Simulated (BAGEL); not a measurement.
# ROHF/6-31G(d) (density fitting with qzvpp-jkfit, spherical functions) run of C2H2F2N (SMILES [N]=CC(F)F)

What is the energy change on altering one bond length of C2H2F2N at ROHF/6-31G* (density fitting with qzvpp-jkfit, spherical functions)? 

Program for the calculation: BAGEL 1.2.2.

2 further runs of the same task are left out: 2 that didn't finish.

## (1) Starting point

C2H2F2N: 7 atoms, total charge 0, spin state doublet. SMILES: `[N]=CC(F)F`. The shape is that of a GFN2-xTB optimisation. This is one conformer, not always the lowest.

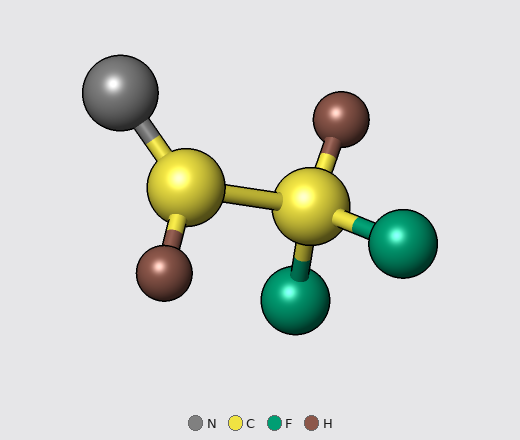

The structure, seen from a chosen angle (nitrogen grey, carbon yellow, fluorine teal, hydrogen brown).

## (2) A single-point energy at ROHF/6-31G(d) (density fitting with qzvpp-jkfit, spherical functions)

The input, hf.json:

```json
{ "bagel": [

{
  "title": "molecule",
  "basis": "6-31gs.json",
  "df_basis": "qzvpp-jkfit",
  "angstrom": "true",
  "geometry": [
    { "atom": "N", "xyz": [      -1.638150,      -0.341370,       0.947220 ] },
    { "atom": "C", "xyz": [      -0.537090,       0.118090,       0.730370 ] },
    { "atom": "C", "xyz": [       0.302020,      -0.122310,      -0.538340 ] },
    { "atom": "F", "xyz": [       1.420570,      -0.798070,      -0.210930 ] },
    { "atom": "F", "xyz": [       0.691350,       1.060850,      -1.050950 ] },
    { "atom": "H", "xyz": [       0.011800,       0.768310,       1.426030 ] },
    { "atom": "H", "xyz": [      -0.250490,      -0.685480,      -1.303410 ] }
  ]
},

{ "title": "rohf", "nopen": 1 },

{ "title": "print", "file": "orbitals.molden", "orbitals": "true" }

]}
```

The basis set 6-31G* is read from a file made from the Basis Set Exchange's data (not shown).

On the command line:

```
$ BAGEL_NUM_THREADS=1 BAGEL hf.json > hf.out
```

The log of the run:

```text
* using 1 threads per process

  ===============================================================
  ===============================================================

  *** Geometry ***

  { "atom" : "N", "xyz" : [     -3.095655,     -0.645096,      1.789986 ] },
  { "atom" : "C", "xyz" : [     -1.014953,      0.223158,      1.380199 ] },
  { "atom" : "C", "xyz" : [      0.570735,     -0.231132,     -1.017315 ] },
  { "atom" : "F", "xyz" : [      2.684488,     -1.508134,     -0.398600 ] },
  { "atom" : "F", "xyz" : [      1.306462,      2.004716,     -1.986008 ] },
  { "atom" : "H", "xyz" : [      0.022299,      1.451895,      2.694806 ] },
  { "atom" : "H", "xyz" : [     -0.473357,     -1.295369,     -2.463088 ] },

  Number of auxiliary basis functions:      417

  Since a DF basis is specified, we compute 2- and 3-index integrals:
    o Being stored without compression. Storage requirement is 0.018 GB

  Number of basis functions:       74
  Number of electrons      :       39

    * METHOD: MOLECULE                             0.16

  *** Open-shell HF ***

  === Nuclear Repulsion ===
   166.6113645121

      * DIIS with orbital gradients will be used.

  === ROHF iteration (6-31gs.json) ===
      0       -329.82568358          0.05456065           0.08
      1       -329.98958571          0.04295643           0.07
      2       -330.06875135          0.03149657           0.08
      3       -330.15676540          0.00307113           0.07
      4       -330.16017982          0.00172532           0.08
      5       -330.16120983          0.00046395           0.07
      6       -330.16142298          0.00009230           0.08
      7       -330.16150581          0.00003293           0.08
      8       -330.16150806          0.00001305           0.08
      9       -330.16150868          0.00000603           0.08
     10       -330.16150916          0.00000449           0.08
     11       -330.16150911          0.00000270           0.08
     12       -330.16150921          0.00000095           0.08
     13       -330.16150926          0.00000032           0.08
     14       -330.16150924          0.00000018           0.08
     15       -330.16150925          0.00000009           0.08
     16       -330.16150924          0.00000004           0.08
     17       -330.16150924          0.00000002           0.07
     18       -330.16150924          0.00000001           0.07
     19       -330.16150924          0.00000001           0.07
    * SCF iteration converged.

    * S^2 (ROHF) is 0.7500

    * Permanent dipole moment:
           (   -0.116805,    -0.110164,     0.071179) a.u.

    * METHOD: ROHF                                 1.64

    * METHOD: PRINT                                0.01

  ===============================================================
```

Wall time 1.9 s (1 thread of Arm Neoverse V1, shared host); peak memory 0.091 GiB.

## (3) The distorted shape, same level

The input, calc.json:

```json
{ "bagel": [

{
  "title": "molecule",
  "basis": "6-31gs.json",
  "df_basis": "qzvpp-jkfit",
  "angstrom": true,
  "geometry": [
    { "atom": "N", "xyz": [      -1.803291,      -0.410282,       0.979744 ] },
    { "atom": "C", "xyz": [      -0.537090,       0.118090,       0.730370 ] },
    { "atom": "C", "xyz": [       0.302020,      -0.122310,      -0.538340 ] },
    { "atom": "F", "xyz": [       1.420570,      -0.798070,      -0.210930 ] },
    { "atom": "F", "xyz": [       0.691350,       1.060850,      -1.050950 ] },
    { "atom": "H", "xyz": [       0.011800,       0.768310,       1.426030 ] },
    { "atom": "H", "xyz": [      -0.250490,      -0.685480,      -1.303410 ] }
  ]
},

{
  "title": "rohf",
  "charge": 0,
  "nopen": 1
},

{
  "title": "print",
  "file": "orbitals.molden",
  "orbitals": true
}

]}
```

The basis set 6-31G* is read from a file made from the Basis Set Exchange's data (not shown).

On the command line:

```
$ BAGEL_NUM_THREADS=1 BAGEL calc.json > calc.out
```

The log of the run:

```text
* using 1 threads per process

  ===============================================================
  ===============================================================

  *** Geometry ***

  { "atom" : "N", "xyz" : [     -3.407726,     -0.775321,      1.851448 ] },
  { "atom" : "C", "xyz" : [     -1.014953,      0.223158,      1.380199 ] },
  { "atom" : "C", "xyz" : [      0.570735,     -0.231132,     -1.017315 ] },
  { "atom" : "F", "xyz" : [      2.684488,     -1.508134,     -0.398600 ] },
  { "atom" : "F", "xyz" : [      1.306462,      2.004716,     -1.986008 ] },
  { "atom" : "H", "xyz" : [      0.022299,      1.451895,      2.694806 ] },
  { "atom" : "H", "xyz" : [     -0.473357,     -1.295369,     -2.463088 ] },

  Number of auxiliary basis functions:      417

  Since a DF basis is specified, we compute 2- and 3-index integrals:
    o Being stored without compression. Storage requirement is 0.018 GB

  Number of basis functions:       74
  Number of electrons      :       39

    * METHOD: MOLECULE                             0.16

  *** Open-shell HF ***

  === Nuclear Repulsion ===
   162.5726408454

      * DIIS with orbital gradients will be used.

  === ROHF iteration (6-31gs.json) ===
      0       -329.80230041          0.05377112           0.07
      1       -329.93545473          0.04512037           0.07
      2       -330.00057996          0.03711603           0.07
      3       -330.12752319          0.00316993           0.07
      4       -330.12995236          0.00178248           0.07
      5       -330.13065214          0.00028308           0.08
      6       -330.13074880          0.00007326           0.08
      7       -330.13077071          0.00003606           0.08
      8       -330.13077218          0.00001790           0.08
      9       -330.13077255          0.00001070           0.08
     10       -330.13077278          0.00000621           0.08
     11       -330.13077266          0.00000404           0.08
     12       -330.13077267          0.00000288           0.08
     13       -330.13077267          0.00000174           0.08
     14       -330.13077269          0.00000074           0.07
     15       -330.13077271          0.00000033           0.07
     16       -330.13077271          0.00000017           0.07
     17       -330.13077271          0.00000010           0.07
     18       -330.13077271          0.00000007           0.07
     19       -330.13077271          0.00000004           0.07
     20       -330.13077271          0.00000002           0.07
     21       -330.13077271          0.00000002           0.07
     22       -330.13077271          0.00000001           0.07
    * SCF iteration converged.

    * S^2 (ROHF) is 0.7500

    * Permanent dipole moment:
           (   -0.175046,    -0.133099,     0.084354) a.u.

    * METHOD: ROHF                                 1.84

    * METHOD: PRINT                                0.01

  ===============================================================
```

Run time: 2.1 s. Hardware: 1 thread of Arm Neoverse V1, shared host; peak memory 0.091 GiB.

## (4) Summary of results

At ROHF/6-31G* (density fitting with qzvpp-jkfit, spherical functions):

| quantity | value |
| --- | --- |
| first shape: total energy | -330.16151 Eh |
| first shape: dipole moment | 0.45 D |
| first shape: ⟨S²⟩ | 0.750 |
| distorted shape: total energy | -330.13077 Eh |
| distorted shape: dipole moment | 0.60 D |
| distorted shape: ⟨S²⟩ | 0.750 |
| energy change with the N1–C2 bond stretched from 1.213 to 1.394 Å | 0.836 eV |

What this shows: With the N1–C2 bond stretched from 1.213 to 1.394 Å the energy rises by 0.84 eV (19.3 kcal/mol). The first shape isn't relaxed at this level, so the change isn't measured from a minimum.
